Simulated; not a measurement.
# Mg2CuPtC6N6: one candidate of a structure search, part 2 of 2

The task: take a trial cell of Mg2CuPtC6N6 to zero force and stress.

DFT PBE, scalar-relativistic, plane waves, PAW. The steps go on from the part before.

## 3. Coarse relaxation

Input file input.yaml:

```yaml
crystal:
  lattice:
    - [0.0, 5.0945, 5.0945]
    - [5.0945, 0.0, 5.0945]
    - [5.0945, 5.0945, 0.0]
  atoms:
    - { symbol: Mg, position: [0.25, 0.25, 0.25] }
    - { symbol: Mg, position: [0.75, 0.75, 0.75] }
    - { symbol: Cu, position: [0.5, 0.5, 0.5], spin: 1.0 }
    - { symbol: Pt, position: [0.0, 0.0, 0.0] }
    - { symbol: C, position: [0.81185592, 0.18814408, 0.18814408] }
    - { symbol: C, position: [0.18814408, 0.81185592, 0.18814408] }
    - { symbol: C, position: [0.18814408, 0.18814408, 0.81185592] }
    - { symbol: C, position: [0.18814408, 0.81185592, 0.81185592] }
    - { symbol: C, position: [0.81185592, 0.18814408, 0.81185592] }
    - { symbol: C, position: [0.81185592, 0.81185592, 0.18814408] }
    - { symbol: "N", position: [0.6970262, 0.3029738, 0.3029738] }
    - { symbol: "N", position: [0.3029738, 0.6970262, 0.3029738] }
    - { symbol: "N", position: [0.3029738, 0.3029738, 0.6970262] }
    - { symbol: "N", position: [0.3029738, 0.6970262, 0.6970262] }
    - { symbol: "N", position: [0.6970262, 0.3029738, 0.6970262] }
    - { symbol: "N", position: [0.6970262, 0.6970262, 0.3029738] }
basis:
  ecutwfc: 420
kpoints:
  mp_grid: { grid: [4, 4, 4] }
hamiltonian:
  xc: pbe
scf:
  occupations: { method: gaussian, width: 0.1 }
  lower_state_search: "off"
output:
  forces: true
  stress: true
  eigenvalues: true
  populations: true
magnetization:
  spin_polarized: true
relax:
  adjacent_minimum: "off"
  f_tol: 0.04
  max_steps: 70
  cell: { stress_tol: 0.4 }
```

Command:

```sh
> dft run input.yaml --threads 1 --pin off --max-ram 2560MiB --backend cpu --events-out ev --progress --plain --runs-dir out
```

What it wrote:

```text
Warning: RAYON_NUM_THREADS=1 ignored (pool sized by the plan → 1); use --threads N
Engine: dft, x86_64-unknown-linux-gnu
Pseudopotentials: kind: paw
Pseudopotential: Mg, paw, valence charge 10, recommended cutoff 420 eV (normal), Mg.paw
Pseudopotential: Cu, paw, valence charge 19, recommended cutoff 420 eV (normal), Cu.paw
Pseudopotential: Pt, paw, valence charge 18, recommended cutoff 420 eV (normal), Pt.paw
Pseudopotential: C, paw, valence charge 4, recommended cutoff 420 eV (normal), C.paw
Pseudopotential: N, paw, valence charge 5, recommended cutoff 420 eV (normal), N.paw
Functional definition: PBE
  parameter kappa = 0.804
  parameter beta = 0.06672455060314922
  exchange = pbe_x(kappa = kappa, mu = beta*pi^2/3)
  correlation = pbe_c(beta = beta)
Crystal: 16 atoms, lattice volume = 264.445 Å³
Basis set: ecut = 420 eV, 5065 PW (Γ), exchange–correlation on 100×100×100 points (8 copies of the dense FFT grid, shifted against one another)
Bands: 72, of which v1, the nominal top of the filled ones, is band 56 counted from 1 (55 counted from 0)
Symmetry: 48 space group operations
Space group: Fm-3m (ITA 225), of the structure as read, at distance tolerance 6.4e-5 Å
Magnetic group: BNS 225.116 (UNI 1618), of the structure as read, at distance tolerance 6.4e-5 Å
k-points: 8 of 64
Non-local potential: Mg, projectors of the file, l = 0: 3, l = 1: 2, l = 2: 1
Non-local potential: Cu, projectors of the file, l = 0: 3, l = 1: 2, l = 2: 3, l = 3: 1
Non-local potential: Pt, projectors of the file, l = 0: 3, l = 1: 2, l = 2: 2, l = 3: 1
Non-local potential: C, projectors of the file, l = 0: 2, l = 1: 2, l = 2: 1
Non-local potential: N, projectors of the file, l = 0: 2, l = 1: 2, l = 2: 1
PAW form: soft (Blöchl's): semilocal exchange-correlation on the pseudo side does not see the compensation charge
PAW one-centre angular grid: Mg, 110 points (default); XC on 64 Gauss nodes
PAW one-centre angular grid: Cu, 590 points (default); XC on 64 Gauss nodes
PAW one-centre angular grid: Pt, 590 points (default); XC on 64 Gauss nodes
PAW one-centre angular grid: C, 110 points (default); XC on 64 Gauss nodes
PAW one-centre angular grid: N, 110 points (default); XC on 64 Gauss nodes
Starting moments: Σ|m| = 1 μB on 1 of 16 sites
Initial wavefunctions: pseudopotential atomic-orbital guess
Functional: x = pbe(κ = 0.804, μ = 0.2195149727645171), c = pbe(β = 0.06672455060314922)
SCF iter   1: F=—  HF=-26807.057368 eV  |F-HF|=—  |Δ(HF+E_count)|=         —  Δρ=7.94e-2 (↑6.25e-2 ↓7.94e-2)  dr2=5.96e1  dr2_m=1.96e0  M=0.012 μB ∫|m|=0.123 μB  β_m=0.30  ethr=3.10e-3  ⟨swp⟩=6.0  Hψ=4614  notcnv=0
preconditioner: auto → Kerker (q_TF=auto, 2.361 Å⁻¹)  [metal: Δε(μ)=0.012 eV  Ē_g=9.229 eV  σ=0.100 eV  W_gap=0.07  n_scr=58 (ndim 8)  ℏωp=18.7 eV  f_vac=0.038  D(μ)=11.19/eV (n_scr^D=112)]
spin=Collinear: Kerker preconditioning applied to the charge; magnetization (m = ρ↑ − ρ↓) channel mixes plain (no charge-response kernel on spin).
SCF iter   2: F=—  HF=-26798.468388 eV  |F-HF|=—  |Δ(HF+E_count)|=    8.59e0  Δρ=4.89e-2 (↑4.03e-2 ↓4.89e-2)  dr2=1.76e1  dr2_m=1.83e-1  M=1.000 μB ∫|m|=1.060 μB  β_m=1.00  ethr=3.10e-3  ⟨swp⟩=3.0  Hψ=2352  notcnv=0  defer=160
SCF iter   3: F=—  HF=-26797.136295 eV  |F-HF|=—  |Δ(HF+E_count)|=    1.33e0  Δρ=5.88e-2 (↑2.29e-2 ↓5.88e-2)  dr2=1.12e1  dr2_m=1.93e0  M=0.017 μB ∫|m|=0.152 μB  β_m=0.30  ethr=3.10e-3  ⟨swp⟩=3.0  Hψ=2378  notcnv=0  defer=164
SCF iter   4: F=—  HF=-26795.104215 eV  |F-HF|=—  |Δ(HF+E_count)|=    2.03e0  Δρ=3.38e-2 (↑1.46e-2 ↓3.38e-2)  dr2=3.27e0  dr2_m=9.17e-1  M=0.032 μB ∫|m|=0.165 μB  β_m=0.30  ethr=3.10e-3  ⟨swp⟩=3.4  Hψ=2378  notcnv=0  defer=149
SCF iter   5: F=—  HF=-26795.328872 eV  |F-HF|=—  |Δ(HF+E_count)|=   2.25e-1  Δρ=4.72e-2 (↑2.03e-2 ↓4.72e-2)  dr2=9.95e0  dr2_m=4.60e-1  M=1.000 μB ∫|m|=1.074 μB  β_m=1.00  ethr=2.95e-3  ⟨swp⟩=2.1  Hψ=1544  notcnv=0  defer=153
[... 49 lines left out ...]
Free energy (F): -26796.247698 eV
Harris-Foulkes:  -26796.247698 eV  (|F-HF|=1.89e-10)
Internal energy: -26796.200612 eV  (E = F + TS)
E sigma→0 (E₀):  -26796.224155 eV
Entropy (-TS):   -0.047086 eV (-2.943 meV/atom)
Fermi energy:    3.236007 eV
--- Per-component energies (eV) ---
  E_band       = -2209.136486
  E_kinetic    = 2358.652815
  E_local      = -17680.638221  (includes V_loc(G=0)·N_el)
  E_nonlocal   = 1246.248793
  E_hartree    = 7055.456114
  E_xc         = -1030.898803
  E_vxc        = -1270.627213  (∫ρ·V_xc dr)
  E_paw        = -13071.905714  (= ΣΔE_a)
  E_vpaw       = -973.684304  (= ΣTr[D̂ρ^β])
  E_aug_tail   = 0.001097  (compensation charges beyond the density's cutoff)
  E_ewald      = -5673.116693
  E_smearing   = -0.047086  (= −TS)
  E_closure    = -0.000000  (closes the sum)
  Σ components = -26796.247698   (vs F -26796.247698, Δ=0.00e0)
--- Forces (eV/Å), atoms counted from 1 ---
  atom   1  Mg    -0.00000000    -0.00000000    -0.00000000
  atom   2  Mg    -0.00000000     0.00000000    -0.00000000
  atom   3  Cu     0.00000000    -0.00000000    -0.00000000
  atom   4  Pt     0.00000000    -0.00000000    -0.00000000
  atom   5  C      0.01623463    -0.00000000    -0.00000000
  atom   6  C     -0.00000000     0.01623463    -0.00000000
  atom   7  C     -0.00000000    -0.00000000     0.01623463
  atom   8  C     -0.01623463     0.00000000     0.00000000
  atom   9  C      0.00000000    -0.01623463     0.00000000
  atom  10  C      0.00000000     0.00000000    -0.01623463
  atom  11  N     -0.00789767    -0.00000000    -0.00000000
  atom  12  N     -0.00000000    -0.00789767    -0.00000000
  atom  13  N      0.00000000     0.00000000    -0.00789767
  atom  14  N      0.00789767     0.00000000     0.00000000
  atom  15  N      0.00000000     0.00789767     0.00000000
  atom  16  N     -0.00000000    -0.00000000     0.00789767
  max |Σ_I F_I| component: 2.41e-17 eV/Å
--- Stress (GPa, compression-positive) ---
        0.210173       0.000000       0.000000
        0.000000       0.210173       0.000000
        0.000000       0.000000       0.210173
  P = ⅓ Tr σ = 0.2102 GPa (2.102 kbar)
--- Band table (eV; the first three rows and the last of 16) ---
[... 4 lines left out ...]
--- Relaxed structure (6 steps of the walk, 6 accepted, 2 SCFs on fresh bases) ---
  F+E_penalty+E_count = -26796.24769770 eV   max|allowed force component| = 1.623e-2 eV/Å   (the final SCF, on the basis selected at the relaxed cell)
  cell:  # Å, volume = 312.5691 Å³
    - [-1.5298058378760482e-33, 5.3864836865489, 5.3864836865489]
    - [5.3864836865489, -6.162215550411491e-34, 5.3864836865489]
    - [5.3864836865489, 5.3864836865489, 2.2359925553730102e-33]
  atoms:
    - { symbol: Mg, position: [0.24999999999999997, 0.24999999999999997, 0.24999999999999997] }
    - { symbol: Mg, position: [0.75, 0.75, 0.75] }
    - { symbol: Cu, position: [0.49999999999999994, 0.49999999999999994, 0.49999999999999994] }
    - { symbol: Pt, position: [-2.6602271383000337e-20, 3.7243179936198654e-20, 3.724317993619968e-20] }
    - { symbol: C, position: [0.8118763344886388, 0.188123665511361, 0.188123665511361] }
    - { symbol: C, position: [0.188123665511361, 0.8118763344886388, 0.188123665511361] }
    - { symbol: C, position: [0.188123665511361, 0.188123665511361, 0.8118763344886388] }
    - { symbol: C, position: [0.18812366551136106, 0.8118763344886388, 0.8118763344886388] }
    - { symbol: C, position: [0.8118763344886388, 0.18812366551136106, 0.8118763344886388] }
    - { symbol: C, position: [0.8118763344886388, 0.8118763344886388, 0.18812366551136106] }
    - { symbol: N, position: [0.7036399698024984, 0.2963600301975014, 0.2963600301975014] }
    - { symbol: N, position: [0.2963600301975014, 0.7036399698024984, 0.2963600301975014] }
    - { symbol: N, position: [0.2963600301975014, 0.2963600301975014, 0.7036399698024984] }
    - { symbol: N, position: [0.29636003019750123, 0.7036399698024987, 0.7036399698024987] }
    - { symbol: N, position: [0.7036399698024987, 0.29636003019750123, 0.7036399698024987] }
    - { symbol: N, position: [0.7036399698024987, 0.7036399698024987, 0.29636003019750123] }
--- Löwdin populations: 16 sites ---
  site symbol       q [e]    m [muB]
     0     Mg      9.5851     0.3898
     1     Mg      9.5851     0.3898
     2     Cu     18.1102     0.1661
     3     Pt     16.8277    -0.0037
     4      C      4.1139    -0.0035
     5      C      4.1139    -0.0035
     6      C      4.1139    -0.0035
     7      C      4.1139    -0.0035
     8      C      4.1139    -0.0035
     9      C      4.1139    -0.0035
    10      N      5.2416     0.0123
    11      N      5.2416     0.0123
    12      N      5.2416     0.0123
    13      N      5.2416     0.0123
    14      N      5.2416     0.0123
    15      N      5.2416     0.0123
  spilling = 0.006836 (of n_electrons = 111.000000)
```

Run time: 4.1 min. Hardware: 1 thread of Intel Xeon Platinum 8259CL at 2.50GHz (Skylake/Cascade Lake), shared host; peak memory 0.92 GiB.

Relaxation path:

| step | E - E(step 1) (eV/cell) | largest force component (eV/Å) | pressure (GPa) | volume (Å³) |
| --- | --- | --- | --- | --- |
| 1 | 0.0000 | 3.1285 | 10.75 | 264.44 |
| 2 | -1.3253 | 0.5830 | 2.61 | 290.19 |
| 3 | -1.4898 | 0.1804 | 0.56 | 302.75 |
| 4 | -1.4901 | 0.6416 | 0.75 | 308.04 |
| 5 | -1.5007 | 0.0203 | 0.01 | 308.26 |
| 6 | -1.6827 | 0.0308 | 0.76 | 308.26 |
| 7 | -1.6871 | 0.0159 | 0.20 | 312.57 |
| 8 | -1.6953 | 0.0162 | 0.21 | 312.57 |

Step 1 is the start. Steps 6, 8 each repeat the geometry before them on a plane-wave basis chosen anew, so the energy can jump there without any move.

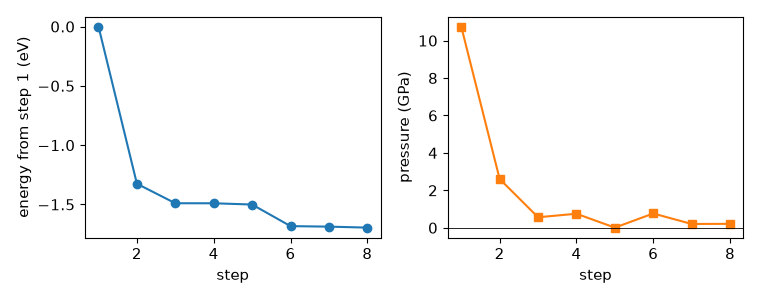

Energy and pressure along the relaxation.

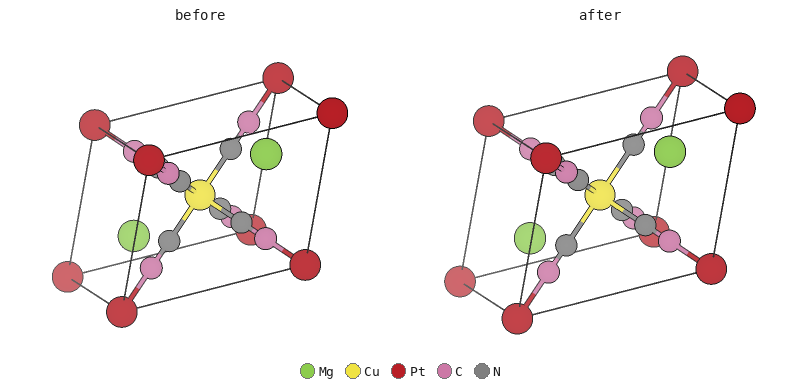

Before and after, at one scale.

|  | before | after | change |
| --- | --- | --- | --- |
| a (Å) | 7.205 | 7.618 | +5.7 % |
| b (Å) | 7.205 | 7.618 | +5.7 % |
| c (Å) | 7.205 | 7.618 | +5.7 % |
| volume (Å³/atom) | 16.53 | 19.54 | +18.2 % |
| shortest distance (Å) | 1.170 | 1.166 | -0.3 % |
| space group (0.01 Å) | Fm-3m | Fm-3m | same |

Forces and stress were held to the start's 48 operations: a distortion of lower symmetry was not tested.

Per atom:

```
atom  moment in the atom's sphere (μB)  Löwdin electrons
 Mg1                              0.28              9.59
 Mg2                              0.28              9.59
 Cu3                              0.18             18.11
 Pt4                              0.00             16.83
  C5                              0.00              4.11
  C6                              0.00              4.11
  C7                              0.00              4.11
  C8                              0.00              4.11
  C9                              0.00              4.11
 C10                              0.00              4.11
 N11                              0.01              5.24
 N12                              0.01              5.24
 N13                              0.01              5.24
 N14                              0.01              5.24
 N15                              0.01              5.24
 N16                              0.01              5.24
```

The Löwdin counts miss 0.76 of the 111 electrons, which the atomic orbitals do not span, so they are no charges.

## 4. Relaxation on the finer mesh

The end of the coarse run is made exact in the group found at a tolerance of 0.06 Å and reduced to its primitive cell.

Input file input.yaml:

```yaml
crystal:
  lattice:
    - [0.0, 5.3864836865, 5.3864836865]
    - [5.3864836865, 0.0, 5.3864836865]
    - [5.3864836865, 5.3864836865, 0.0]
  atoms:
    - { symbol: Mg, position: [0.25, 0.25, 0.25], spin: 0.31 }
    - { symbol: Mg, position: [0.75, 0.75, 0.75], spin: 0.31 }
    - { symbol: Cu, position: [0.5, 0.5, 0.5], spin: 0.19 }
    - { symbol: Pt, position: [0.0, 0.0, 0.0] }
    - { symbol: C, position: [0.8118763345, 0.1881236655, 0.1881236655] }
    - { symbol: C, position: [0.1881236655, 0.8118763345, 0.1881236655] }
    - { symbol: C, position: [0.1881236655, 0.1881236655, 0.8118763345] }
    - { symbol: C, position: [0.1881236655, 0.8118763345, 0.8118763345] }
    - { symbol: C, position: [0.8118763345, 0.1881236655, 0.8118763345] }
    - { symbol: C, position: [0.8118763345, 0.8118763345, 0.1881236655] }
    - { symbol: "N", position: [0.7036399698, 0.2963600302, 0.2963600302] }
    - { symbol: "N", position: [0.2963600302, 0.7036399698, 0.2963600302] }
    - { symbol: "N", position: [0.2963600302, 0.2963600302, 0.7036399698] }
    - { symbol: "N", position: [0.2963600302, 0.7036399698, 0.7036399698] }
    - { symbol: "N", position: [0.7036399698, 0.2963600302, 0.7036399698] }
    - { symbol: "N", position: [0.7036399698, 0.7036399698, 0.2963600302] }
basis:
  ecutwfc: 420
kpoints:
  mp_grid: { grid: [6, 6, 6] }
hamiltonian:
  xc: pbe
scf:
  occupations: { method: gaussian, width: 0.1 }
output:
  forces: true
  stress: true
  eigenvalues: true
  populations: true
magnetization:
  spin_polarized: true
relax:
  adjacent_minimum: "off"
  f_tol: 0.01
  max_steps: 80
  cell: { stress_tol: 0.05 }
```

Command:

```sh
> dft run input.yaml --threads 1 --pin off --max-ram 2560MiB --backend cpu --events-out ev --progress --plain --runs-dir out
```

What it wrote (excerpt; [...] marks lines left out):

```text
Warning: RAYON_NUM_THREADS=1 ignored (pool sized by the plan → 1); use --threads N
[...]
Pseudopotentials: kind: paw
Pseudopotential: Mg, paw, valence charge 10, recommended cutoff 420 eV (normal), Mg.paw
Pseudopotential: Cu, paw, valence charge 19, recommended cutoff 420 eV (normal), Cu.paw
Pseudopotential: Pt, paw, valence charge 18, recommended cutoff 420 eV (normal), Pt.paw
Pseudopotential: C, paw, valence charge 4, recommended cutoff 420 eV (normal), C.paw
Pseudopotential: N, paw, valence charge 5, recommended cutoff 420 eV (normal), N.paw
Functional definition: PBE
[...]
Crystal: 16 atoms, lattice volume = 312.569 Å³
Basis set: ecut = 420 eV, 6183 PW (Γ), exchange–correlation on 108×108×108 points (8 copies of the dense FFT grid, shifted against one another)
Bands: 72, of which v1, the nominal top of the filled ones, is band 56 counted from 1 (55 counted from 0)
[...]
    - { symbol: N, position: [0.2960309571159165, 0.2960309571159165, 0.7039690428840835] }
    - { symbol: N, position: [0.29603095711591654, 0.7039690428840834, 0.7039690428840832] }
    - { symbol: N, position: [0.7039690428840834, 0.29603095711591654, 0.7039690428840832] }
    - { symbol: N, position: [0.7039690428840834, 0.7039690428840834, 0.29603095711591654] }
--- Löwdin populations: 16 sites ---
  site symbol       q [e]    m [muB]
     0     Mg      9.5836     0.3917
     1     Mg      9.5836     0.3917
     2     Cu     18.1146     0.1632
     3     Pt     16.8293    -0.0034
     4      C      4.1135    -0.0033
     5      C      4.1135    -0.0033
     6      C      4.1135    -0.0033
     7      C      4.1135    -0.0033
     8      C      4.1135    -0.0033
     9      C      4.1135    -0.0033
    10      N      5.2414     0.0119
    11      N      5.2414     0.0119
    12      N      5.2414     0.0119
    13      N      5.2414     0.0119
    14      N      5.2414     0.0119
    15      N      5.2414     0.0119
  spilling = 0.006840 (of n_electrons = 111.000000)
```

It took 3.9 min on 1 thread of Intel Xeon Platinum 8259CL at 2.50GHz (Skylake/Cascade Lake), shared host; peak memory 1.1 GiB.

The steps of the relaxation:

| step | energy from step 1 (eV/cell) | largest force component (eV/Å) | pressure (GPa) | volume (Å³) |
| --- | --- | --- | --- | --- |
| 1 | 0.0000 | 0.0167 | 0.21 | 312.57 |
| 2 | 0.0009 | 0.0160 | 0.05 | 313.54 |
| 3 | 0.0020 | 0.0022 | 0.00 | 314.25 |
| 4 | -0.0017 | 0.0024 | 0.01 | 314.25 |

Step 1 is the start. Step 4 repeats the geometry before it on a plane-wave basis chosen anew for that cell, so its energy need not be comparable with the rows above.

|  | before | after | change |
| --- | --- | --- | --- |
| a (Å) | 7.618 | 7.631 | +0.2 % |
| b (Å) | 7.618 | 7.631 | +0.2 % |
| c (Å) | 7.618 | 7.631 | +0.2 % |
| volume (Å³/atom) | 19.54 | 19.64 | +0.5 % |
| shortest distance (Å) | 1.166 | 1.166 | 0.0 % |
| space group (0.01 Å) | Fm-3m | Fm-3m | same |

Forces and stress were held to the start's 48 operations: a distortion of lower symmetry was not tested.

By site:

```csv
atom,moment in the atom's sphere (μB),Löwdin electrons
Mg1,0.28,9.58
Mg2,0.28,9.58
Cu3,0.17,18.11
Pt4,0.00,16.83
C5,0.00,4.11
C6,0.00,4.11
C7,0.00,4.11
C8,0.00,4.11
C9,0.00,4.11
C10,0.00,4.11
N11,0.01,5.24
N12,0.01,5.24
N13,0.01,5.24
N14,0.01,5.24
N15,0.01,5.24
N16,0.01,5.24
```

The Löwdin counts miss 0.76 of the 111 electrons, which the atomic orbitals do not span, so they are no charges.

## 5. Summary of results

The summary covers parts 1 to 2. Changes of volume or cell count from the first structure of part 1.

| quantity | value |
| --- | --- |
| symmetry at the end (tolerance 0.05 Å) | space group Fm-3m (No. 225) |
| conventional cell | a = 10.792 Å, b = 10.792 Å, c = 10.792 Å, α = 90.00°, β = 90.00°, γ = 90.00° |
| volume | 19.64 Å³/atom |
| energy over the elements (uncorrected; H, N, O, F and Cl as molecules) | +0.58 eV/atom |
| gap on the mesh | none (metal) |
| total moment | 1.00 μB/cell |

What this shows: The space group Fm-3m (No. 225) is kept, and the volume per atom grows by 18.8 % from the first guess. The formation energy is positive, so the separate elements lie lower. No finished test with a distortion of lower symmetry is shown, so the end may be a saddle point. Spin-orbit coupling is left out for Pt. Other magnetic orders were not searched.
